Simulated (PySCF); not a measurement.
# C₆N₆V (-3): ligand-field states

Wanted: ligand-field states for C₆N₆V (-3).

Computed with PySCF 2.14.0 and routines of our own; the level stands in each step. Atoms count from 0.

### 1 The system as given

13 atoms, charge -3, states of the metal's open shell are computed; geometry from: model geometry, bond lengths from ionic radii.

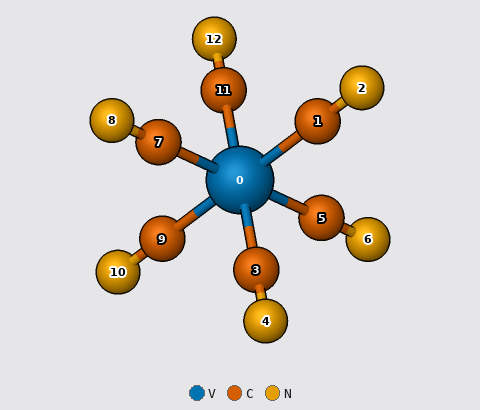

The starting geometry (vanadium blue, carbon orange, nitrogen amber); sticks join atoms by distance alone.

### 2 Ligand-field states: state-averaged CASSCF in water

What the job is given:

```
{"job": {"kind": "lf", "basis": {"metal": "x2c-TZVPall", "ligand": "x2c-SVPall"}, "nevpt": true, "solvent": "water"}, "charge": -3, "metal": "V", "open_shell": "d2"}
V      0.000000     0.000000     0.000000
C      1.442498    -0.832826     1.177795
N      2.266277    -1.308436     1.850408
C      0.000000     1.665653     1.177795
N      0.000000     2.616871     1.850408
C     -1.442498    -0.832826     1.177795
N     -2.266277    -1.308436     1.850408
C      1.442498     0.832826    -1.177795
N      2.266277     1.308436    -1.850408
C     -1.442498     0.832826    -1.177795
N     -2.266277     1.308436    -1.850408
C     -0.000000    -1.665653    -1.177795
N     -0.000000    -2.616871    -1.850408
```

Method: state-averaged CASSCF of the metal d shell, SC-NEVPT2 on the averaged canonical orbitals, state-interaction spin-orbit coupling.

Started as:

```
OMP_NUM_THREADS=1 python lf_run.py task.json out
```

One launch serves the whole session: the jobs run in the order shown.

Output:

```text
basis functions 216, electrons 104, active (2e, 5o)
stage 1: DIIS on the effective Fock matrix, level shift 0.30
cycle   1  E = -1500.7557588627  dE = -1.501e+03  max|g| = 8.920e-01
cycle   2  E = -1497.8268574662  dE =  2.929e+00  max|g| = 2.487e+00
cycle   3  E = -1500.0600493494  dE = -2.233e+00  max|g| = 1.683e+00
cycle   4  E = -1502.0122484190  dE = -1.952e+00  max|g| = 2.245e-01
cycle   5  E = -1502.1432982419  dE = -1.310e-01  max|g| = 5.044e-02
cycle   6  E = -1502.1603115802  dE = -1.701e-02  max|g| = 2.375e-02
cycle   7  E = -1502.1636718916  dE = -3.360e-03  max|g| = 2.539e-02
cycle   8  E = -1502.1649200858  dE = -1.248e-03  max|g| = 1.063e-02
cycle   9  E = -1502.1652085289  dE = -2.884e-04  max|g| = 4.833e-03
cycle  10  E = -1502.1652948376  dE = -8.631e-05  max|g| = 1.676e-03
cycle  11  E = -1502.1653118639  dE = -1.703e-05  max|g| = 8.427e-04
cycle  12  E = -1502.1653147776  dE = -2.914e-06  max|g| = 4.693e-04
cycle  13  E = -1502.1653153760  dE = -5.984e-07  max|g| = 2.452e-04
cycle  14  E = -1502.1653155040  dE = -1.280e-07  max|g| = 1.624e-04
cycle  15  E = -1502.1653155481  dE = -4.411e-08  max|g| = 1.167e-04
cycle  16  E = -1502.1653155651  dE = -1.697e-08  max|g| = 7.224e-05
cycle  17  E = -1502.1653155717  dE = -6.654e-09  max|g| = 4.163e-05
cycle  18  E = -1502.1653155735  dE = -1.794e-09  max|g| = 2.805e-05
cycle  19  E = -1502.1653155740  dE = -4.820e-10  max|g| = 2.262e-05
cycle  20  E = -1502.1653155743  dE = -2.815e-10  max|g| = 1.358e-05
cycle  21  E = -1502.1653155744  dE = -9.118e-11  max|g| = 9.726e-06
converged average energy = -1502.1653155744

 mult deg   label        CASSCF/cm-1   NEVPT2/cm-1
   3   3   3T1g                0.2           0.2
   1   3   1T2g            11745.1        9630.0
   1   2   1Eg             11972.6        9758.6
   1   1   1A1g            26926.4       21758.3
   3   3   3T2g            26992.7       32214.1
   3   3   3T1g            37650.0       39910.3
   1   3   1T2g            39624.4       42672.9
   1   3   1T1g            42976.5       45600.7
   3   1   3A2g            55729.1       65408.6
   1   2   1Eg             69197.2       76495.5
   1   1   1A1g            84664.8       87063.6

spin-orbit levels / cm-1
      0.00  x1  3T1g 1.00
      0.14  x1  3T1g 1.00
      1.57  x1  3T1g 1.00
      1.63  x1  3T1g 1.00
      1.72  x1  3T1g 1.00
    208.81  x1  3T1g 1.00
    208.87  x1  3T1g 1.00
    208.96  x1  3T1g 1.00
    310.48  x1  3T1g 1.00
   9735.67  x1  1T2g 1.00
   9735.91  x1  1T2g 1.00
   9736.02  x1  1T2g 1.00
   9866.14  x1  1Eg 1.00
   9866.43  x1  1Eg 1.00
  21865.02  x1  1A1g 1.00
  32239.80  x1  3T2g 1.00
  32281.24  x1  3T2g 1.00
  32281.30  x1  3T2g 1.00
  32281.35  x1  3T2g 1.00
  32362.02  x1  3T2g 1.00
  32362.06  x1  3T2g 1.00
  32362.12  x1  3T2g 1.00
  32362.68  x1  3T2g 1.00
  32362.78  x1  3T2g 1.00
  39894.47  x1  3T1g 1.00
  39955.92  x1  3T1g 1.00
  39956.06  x1  3T1g 1.00
  39956.29  x1  3T1g 1.00
  40075.85  x1  3T1g 1.00
  40075.98  x1  3T1g 1.00
```

It took 28 s on 1 thread of AMD EPYC 9R14, shared host; peak memory 0.61 GiB.

Warnings kept with the result: strongly covalent, metal-shell active space is small for this complex.

Key values:

```
             quantity     value
spin-orbit constant ζ  175 cm⁻¹
```

Powder susceptibility:

```
T (K)  χT (cm³ K/mol)  μ(eff)
    2           0.134    1.03
    5           0.156    1.12
   10           0.178    1.19
   20           0.220    1.32
   30           0.261    1.44
   50           0.343    1.66
   75           0.443    1.88
  100           0.538    2.07
  150           0.696    2.36
  200           0.812    2.55
  250           0.897    2.68
  300           0.960    2.77
```

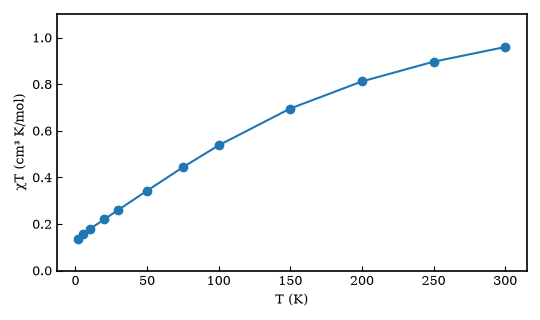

χT against temperature.

### 3 Ligand-field states: state-averaged CASSCF (polar angle and twist at [50, 60]°) in water

What the job is given:

```
{"job": {"kind": "lf", "basis": {"metal": "x2c-TZVPall", "ligand": "x2c-SVPall"}, "nevpt": true, "solvent": "water", "reuse": true}, "charge": -3, "metal": "V", "open_shell": "d2"}
V      0.000000     0.000000     0.000000
C      1.353364    -0.781365     1.311287
N      2.126242    -1.227586     2.060134
C      0.000000     1.562731     1.311287
N      0.000000     2.455172     2.060134
C     -1.353364    -0.781365     1.311287
N     -2.126242    -1.227586     2.060134
C      1.353364     0.781365    -1.311287
N      2.126242     1.227586    -2.060134
C     -1.353364     0.781365    -1.311287
N     -2.126242     1.227586    -2.060134
C     -0.000000    -1.562731    -1.311287
N     -0.000000    -2.455172    -2.060134
```

With the program's defaults for keys left out, this is: state-averaged CASSCF of the metal d shell, SC-NEVPT2 on the averaged canonical orbitals, state-interaction spin-orbit coupling.

Output:

```text
basis functions 216, electrons 104, active (2e, 5o)
start from the orbitals of the previous structure
stage 1: DIIS on the effective Fock matrix, level shift 0.30
cycle   1  E = -1490.8277355056  dE = -1.491e+03  max|g| = 3.148e+00
cycle   2  E = -1501.0036858395  dE = -1.018e+01  max|g| = 8.252e-01
cycle   3  E = -1501.9810813242  dE = -9.774e-01  max|g| = 3.190e-01
cycle   4  E = -1502.0682028887  dE = -8.712e-02  max|g| = 2.494e-01
cycle   5  E = -1502.1405478568  dE = -7.234e-02  max|g| = 6.267e-02
cycle   6  E = -1502.1501611178  dE = -9.613e-03  max|g| = 4.101e-02
cycle   7  E = -1502.1525161770  dE = -2.355e-03  max|g| = 3.336e-02
cycle   8  E = -1502.1535527035  dE = -1.037e-03  max|g| = 1.757e-02
cycle   9  E = -1502.1541225541  dE = -5.699e-04  max|g| = 9.573e-03
cycle  10  E = -1502.1543223909  dE = -1.998e-04  max|g| = 6.136e-03
...
cycle  32  E = -1502.1544594405  dE = -3.411e-09  max|g| = 5.836e-05
cycle  33  E = -1502.1544594416  dE = -1.098e-09  max|g| = 4.875e-05
cycle  34  E = -1502.1544594423  dE = -7.576e-10  max|g| = 3.551e-05
cycle  35  E = -1502.1544594426  dE = -2.535e-10  max|g| = 3.124e-05
cycle  36  E = -1502.1544594427  dE = -1.205e-10  max|g| = 2.804e-05
cycle  37  E = -1502.1544594427  dE = -5.525e-11  max|g| = 2.592e-05
cycle  38  E = -1502.1544594428  dE = -5.662e-11  max|g| = 2.379e-05
cycle  39  E = -1502.1544594428  dE = -4.843e-11  max|g| = 2.265e-05
cycle  40  E = -1502.1544594429  dE = -3.661e-11  max|g| = 2.138e-05
stage 2: quasi-Newton rotations from the point of smallest gradient
cycle  42  E = -1502.1544594432  dE = -3.054e-10  max|g| = 4.180e-06
converged average energy = -1502.1544594432

 mult deg   label        CASSCF/cm-1   NEVPT2/cm-1
   3   2   3Eg                 0.0           0.0
   3   1   3A2g              984.6        1141.0
   1   1   1A1g            11667.2        9449.3
   1   2   1Eg             12173.3       10006.2
   1   2   1Eg             12310.1       10376.3
   1   1   1A1g            27174.7       22070.0
   3   1   3A1g            27165.4       32641.5
   3   2   3Eg             27399.0       32674.4
   3   1   3A2g            36738.0       39531.2
   3   2   3Eg             38440.9       40666.5
   1   2   1Eg             39737.1       42906.4
   1   1   1A1g            40251.8       43488.1
   1   2   1Eg             43356.4       45988.5
   1   1   1A2g            43174.8       46034.2
   3   1   3A2g            56331.0       66030.8
   1   2   1Eg             69628.1       77051.3
   1   1   1A1g            84993.9       87528.4

spin-orbit levels / cm-1
      0.00  x2  3Eg 1.00
    109.52  x1  3Eg 0.99
    109.60  x1  3Eg 0.99
    218.48  x1  3Eg 0.98
    236.64  x1  3Eg 1.00
   1266.90  x2  3A2g 0.99
   1274.88  x1  3A2g 0.98
   9568.94  x1  1A1g 1.00
  10125.98  x2  1Eg 1.00
  10496.36  x1  1Eg 1.00
  10496.47  x1  1Eg 1.00
  22190.00  x1  1A1g 1.00
  32702.56  x1  3Eg 0.59 3A1g 0.41
  32740.00  x1  3A1g 0.72 3Eg 0.28
  32740.11  x1  3A1g 0.72 3Eg 0.28
  32743.92  x1  3Eg 1.00
  32802.46  x1  3A1g 0.59 3Eg 0.41
  32816.62  x1  3Eg 0.72 3A1g 0.28
  32816.88  x1  3Eg 0.72 3A1g 0.28
  32847.14  x2  3Eg 1.00
  39644.15  x1  3A2g 0.99
  39650.53  x2  3A2g 1.00
  40721.87  x1  3Eg 1.00
  40726.88  x1  3Eg 0.99
  40787.85  x1  3Eg 1.00
  40788.42  x1  3Eg 1.00
  40850.86  x2  3Eg 1.00
  43032.50  x1  1Eg 1.00
  43032.75  x1  1Eg 1.00
  43612.42  x1  1A1g 1.00
```

Wall time 40 s (1 thread of AMD EPYC 9R14, shared host); peak memory 0.66 GiB.

Warnings kept with the result: strongly covalent, metal-shell active space is small for this complex.

In short:

```
             quantity     value
spin-orbit constant ζ  175 cm⁻¹
```

Powder susceptibility:

```
T (K)  χT (cm³ K/mol)  μ(eff)
    2           0.070    0.75
   20           0.176    1.19
  100           0.579    2.15
  300           0.964    2.78
```

### 4 Ligand-field states: state-averaged CASSCF (polar angle and twist at [59, 60]°) in water

What the job is given:

```
{"job": {"kind": "lf", "basis": {"metal": "x2c-TZVPall", "ligand": "x2c-SVPall"}, "nevpt": true, "solvent": "water", "reuse": true}, "charge": -3, "metal": "V", "open_shell": "d2"}
V      0.000000     0.000000     0.000000
C      1.514350    -0.874311     1.050678
N      2.379163    -1.373611     1.650697
C      0.000000     1.748621     1.050678
N      0.000000     2.747221     1.650697
C     -1.514350    -0.874311     1.050678
N     -2.379163    -1.373611     1.650697
C      1.514350     0.874311    -1.050678
N      2.379163     1.373611    -1.650697
C     -1.514350     0.874311    -1.050678
N     -2.379163     1.373611    -1.650697
C     -0.000000    -1.748621    -1.050678
N     -0.000000    -2.747221    -1.650697
```

Method: state-averaged CASSCF of the metal d shell, SC-NEVPT2 on the averaged canonical orbitals, state-interaction spin-orbit coupling.

Output:

```text
basis functions 216, electrons 104, active (2e, 5o)
start from the orbitals of the previous structure
stage 1: DIIS on the effective Fock matrix, level shift 0.30
cycle   1  E = -1482.6670601543  dE = -1.483e+03  max|g| = 3.739e+00
cycle   2  E = -1500.1956870052  dE = -1.753e+01  max|g| = 1.007e+00
cycle   3  E = -1501.7282792706  dE = -1.533e+00  max|g| = 4.198e-01
cycle   4  E = -1501.9931230506  dE = -2.648e-01  max|g| = 3.281e-01
cycle   5  E = -1502.1218938648  dE = -1.288e-01  max|g| = 1.029e-01
cycle   6  E = -1502.1477575461  dE = -2.586e-02  max|g| = 5.614e-02
cycle   7  E = -1502.1531791293  dE = -5.422e-03  max|g| = 3.541e-02
cycle   8  E = -1502.1552368412  dE = -2.058e-03  max|g| = 2.166e-02
cycle   9  E = -1502.1562857039  dE = -1.049e-03  max|g| = 1.367e-02
cycle  10  E = -1502.1567745007  dE = -4.888e-04  max|g| = 7.229e-03
cycle  11  E = -1502.1569080631  dE = -1.336e-04  max|g| = 4.231e-03
cycle  12  E = -1502.1569602463  dE = -5.218e-05  max|g| = 2.617e-03
cycle  13  E = -1502.1569841189  dE = -2.387e-05  max|g| = 1.705e-03
cycle  14  E = -1502.1569925250  dE = -8.406e-06  max|g| = 1.141e-03
cycle  15  E = -1502.1569965527  dE = -4.028e-06  max|g| = 7.594e-04
cycle  16  E = -1502.1569981601  dE = -1.607e-06  max|g| = 4.480e-04
cycle  17  E = -1502.1569986639  dE = -5.038e-07  max|g| = 2.221e-04
cycle  18  E = -1502.1569987981  dE = -1.342e-07  max|g| = 1.512e-04
cycle  19  E = -1502.1569988459  dE = -4.786e-08  max|g| = 8.356e-05
cycle  20  E = -1502.1569988598  dE = -1.387e-08  max|g| = 8.738e-05
cycle  21  E = -1502.1569988658  dE = -6.003e-09  max|g| = 2.003e-05
cycle  22  E = -1502.1569988668  dE = -1.000e-09  max|g| = 1.266e-05
cycle  23  E = -1502.1569988671  dE = -2.424e-10  max|g| = 1.296e-05
cycle  24  E = -1502.1569988672  dE = -1.485e-10  max|g| = 7.845e-06
converged average energy = -1502.1569988672

 mult deg   label        CASSCF/cm-1   NEVPT2/cm-1
   3   1   3A2g                0.0           0.0
   3   2   3Eg              1019.1        1061.5
   1   2   1Eg             12166.3        9974.9
   1   2   1Eg             12659.0       10544.8
   1   1   1A1g            12762.9       10820.9
   1   1   1A1g            27515.2       22405.7
   3   2   3Eg             27619.1       32973.7
   3   1   3A1g            27801.1       32991.9
   3   2   3Eg             37868.2       40318.8
   3   1   3A2g            38916.8       41188.0
   1   1   1A1g            40098.1       43133.7
   1   2   1Eg             40384.1       43564.9
   1   2   1Eg             43596.7       46316.4
   1   1   1A2g            43721.6       46344.9
   3   1   3A2g            56723.7       66339.7
   1   2   1Eg             69995.7       77367.5
   1   1   1A1g            85360.9       87843.9

spin-orbit levels / cm-1
      0.00  x1  3A2g 0.98
      8.76  x1  3A2g 0.99
      8.77  x1  3A2g 0.99
    994.35  x2  3Eg 1.00
   1093.12  x1  3Eg 0.99
   1094.30  x1  3Eg 0.99
   1169.40  x1  3Eg 1.00
   1188.44  x1  3Eg 0.98
   9997.06  x1  1Eg 1.00
   9997.08  x1  1Eg 1.00
  10567.38  x1  1Eg 1.00
  10568.69  x1  1Eg 1.00
  10842.46  x1  1A1g 1.00
  22428.27  x1  1A1g 1.00
  32922.08  x1  3Eg 0.66 3A1g 0.34
  32958.48  x1  3Eg 0.60 3A1g 0.40
  32958.53  x1  3Eg 0.60 3A1g 0.40
  32969.88  x1  3Eg 1.00
  33023.73  x2  3Eg 1.00
  33054.36  x1  3A1g 0.60 3Eg 0.40
  33054.40  x1  3A1g 0.60 3Eg 0.40
  33062.21  x1  3A1g 0.66 3Eg 0.34
  40274.59  x1  3Eg 0.99
  40283.36  x1  3Eg 1.00
  40338.35  x1  3Eg 0.99
  40339.03  x1  3Eg 0.99
  40399.22  x2  3Eg 1.00
  41214.46  x2  3A2g 0.99
  41216.48  x1  3A2g 0.99
  43161.47  x1  1A1g 1.00
```

It took 26 s on 1 thread of AMD EPYC 9R14, shared host; peak memory 0.65 GiB.

Warnings kept with the result: strongly covalent, metal-shell active space is small for this complex.

In short:

```
             quantity     value
spin-orbit constant ζ  175 cm⁻¹
```

Powder susceptibility:

```
T (K)  χT (cm³ K/mol)  μ(eff)
    2           0.244    1.40
   20           0.805    2.54
  100           0.874    2.64
  300           0.978    2.80
```

### 5 Ligand-field states: state-averaged CASSCF (polar angle and twist at [54.7356, 45]°) in water

What the job is given:

```
{"job": {"kind": "lf", "basis": {"metal": "x2c-TZVPall", "ligand": "x2c-SVPall"}, "nevpt": true, "solvent": "water", "reuse": true}, "charge": -3, "metal": "V", "open_shell": "d2"}
V      0.000000     0.000000     0.000000
C      1.538863    -0.637418     1.177795
N      2.417674    -1.001433     1.850408
C     -0.217411     1.651403     1.177795
N     -0.341570     2.594484     1.850408
C     -1.321451    -1.013985     1.177795
N     -2.076104    -1.593050     1.850408
C      1.538863     0.637418    -1.177795
N      2.417674     1.001433    -1.850408
C     -1.321451     1.013985    -1.177795
N     -2.076104     1.593050    -1.850408
C     -0.217411    -1.651403    -1.177795
N     -0.341570    -2.594484    -1.850408
```

Method: state-averaged CASSCF of the metal d shell, SC-NEVPT2 on the averaged canonical orbitals, state-interaction spin-orbit coupling.

Output:

```text
basis functions 216, electrons 104, active (2e, 5o)
start from the orbitals of the previous structure
stage 1: DIIS on the effective Fock matrix, level shift 0.30
cycle   1  E = -1485.0093767613  dE = -1.485e+03  max|g| = 2.892e+00
cycle   2  E = -1499.8027890006  dE = -1.479e+01  max|g| = 1.200e+00
cycle   3  E = -1501.3562829707  dE = -1.553e+00  max|g| = 7.544e-01
cycle   4  E = -1502.0558108729  dE = -6.995e-01  max|g| = 1.299e-01
cycle   5  E = -1502.1333972094  dE = -7.759e-02  max|g| = 5.038e-02
cycle   6  E = -1502.1497115086  dE = -1.631e-02  max|g| = 5.634e-02
cycle   7  E = -1502.1552741469  dE = -5.563e-03  max|g| = 3.151e-02
cycle   8  E = -1502.1578398069  dE = -2.566e-03  max|g| = 1.845e-02
cycle   9  E = -1502.1587768976  dE = -9.371e-04  max|g| = 8.378e-03
cycle  10  E = -1502.1590626945  dE = -2.858e-04  max|g| = 5.261e-03
...
cycle  32  E = -1502.1592743978  dE = -3.010e-10  max|g| = 2.139e-05
cycle  33  E = -1502.1592743979  dE = -1.473e-10  max|g| = 2.064e-05
cycle  34  E = -1502.1592743980  dE = -6.571e-11  max|g| = 1.550e-05
cycle  35  E = -1502.1592743981  dE = -5.753e-11  max|g| = 1.648e-05
cycle  36  E = -1502.1592743981  dE = -3.524e-11  max|g| = 1.566e-05
cycle  37  E = -1502.1592743981  dE = -2.478e-11  max|g| = 1.523e-05
cycle  38  E = -1502.1592743981  dE = -2.569e-11  max|g| = 1.448e-05
cycle  39  E = -1502.1592743982  dE = -2.569e-11  max|g| = 1.273e-05
cycle  40  E = -1502.1592743982  dE = -3.183e-11  max|g| = 1.099e-05
stage 2: quasi-Newton rotations from the point of smallest gradient
cycle  42  E = -1502.1592743983  dE = -1.241e-10  max|g| = 2.058e-06
converged average energy = -1502.1592743983

 mult deg   label        CASSCF/cm-1   NEVPT2/cm-1
   3   2   3E                  0.5           0.5
   3   1   3A2               948.4         960.0
   1   1   1A1             11607.3        9439.4
   1   2   1E              11871.5        9706.8
   1   2   1E              12516.5       10390.1
   1   1   1A1             26999.6       21910.1
   3   2   3E              26472.2       31719.7
   3   1   3A1             26694.6       31989.3
   3   1   3A2             36794.8       39165.5
   3   2   3E              37226.3       39491.2
   1   2   1E              38980.6       42022.0
   1   1   1A1             39421.0       42515.1
   1   2   1E              42347.6       44996.7
   1   1   1A2             42566.3       45205.0
   3   1   3A2             54489.8       64219.5
   1   2   1E              67859.6       75227.1
   1   1   1A1             83292.1       85709.6

spin-orbit levels / cm-1
      0.00  x2  3E 1.00
     96.77  x1  3E 0.99
     97.79  x1  3E 0.99
    192.61  x1  3E 0.97
    216.39  x1  3E 1.00
   1077.75  x1  3A2 0.99
   1077.76  x1  3A2 0.99
   1089.49  x1  3A2 0.97
   9548.12  x1  1A1 1.00
   9815.72  x1  1E 1.00
   9816.71  x1  1E 1.00
  10499.49  x1  1E 1.00
  10499.66  x1  1E 1.00
  22019.56  x1  1A1 1.00
  31776.77  x1  3E 0.97
  31786.85  x1  3E 1.00
  31824.85  x1  3E 0.98
  31824.90  x1  3E 0.98
  31873.72  x2  3E 1.00
  32104.97  x2  3A1 0.98
  32108.58  x1  3A1 0.97
  39249.48  x1  3A2 0.92 3E 0.08
  39265.48  x2  3A2 0.97 3E 0.03
  39538.18  x1  3E 1.00
  39561.62  x1  3E 0.92 3A2 0.08
  39611.49  x1  3E 0.97 3A2 0.03
  39611.70  x1  3E 0.97 3A2 0.03
  39662.96  x1  3E 1.00
  39662.98  x1  3E 1.00
  42136.67  x1  1E 1.00
```

Wall time 34 s (1 thread of AMD EPYC 9R14, shared host); peak memory 0.67 GiB.

Warnings kept with the result: strongly covalent, metal-shell active space is small for this complex.

From this job:

```
             quantity     value
spin-orbit constant ζ  174 cm⁻¹
```

Powder susceptibility:

```
T (K)  χT (cm³ K/mol)  μ(eff)
    2           0.095    0.87
   20           0.212    1.30
  100           0.618    2.22
  300           0.964    2.78
```

[end of part 1 of 2]
